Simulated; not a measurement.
# Which axis? Three views of HgTe

HgTe (space group P4/nmm, No. 129), a = 5.907 Å and c = 3.116 Å. Cell and atoms were relaxed with PBEsol.

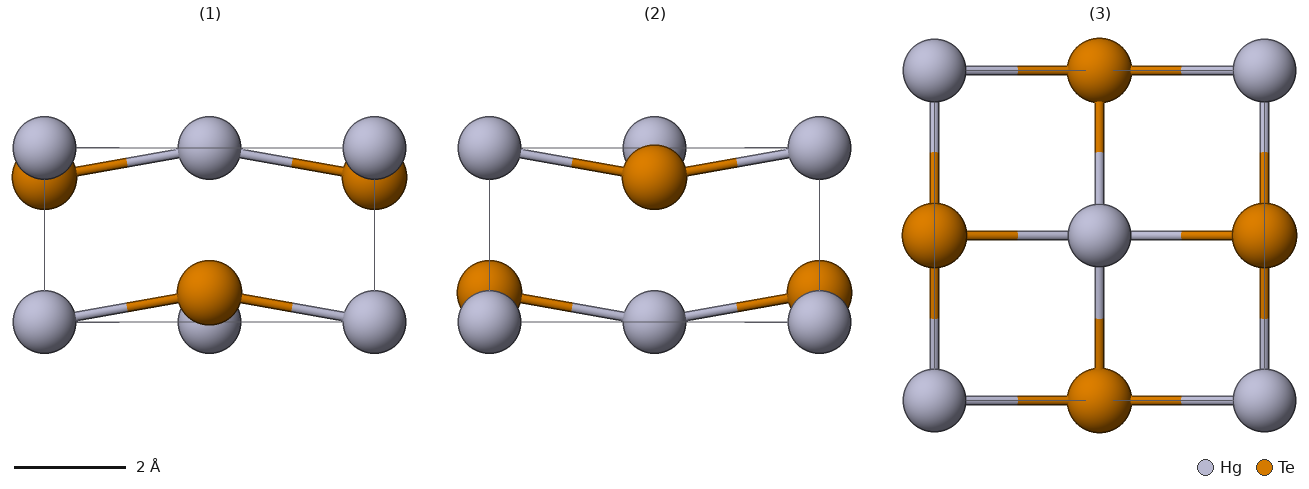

## Questions

1. Which panel looks down c?

## Answers

1. Panel (3). Down c the outline of a tetragonal cell is a square, 5.91 Å on a side. The other two show rectangles of 5.91 by 3.12 Å.

Atoms that lie behind one another merge in such a view: the 14 balls drawn show at 9 places down a, 9 places down b and 9 places down c.

The structure was constructed for the calculation and doesn't come from an experiment.

Run time: 28 s on 4 threads of Arm Neoverse V2, shared host (cell relaxation, PBEsol, HgTe, 4 atoms, k-mesh 6×6×12, cutoff 420 eV).
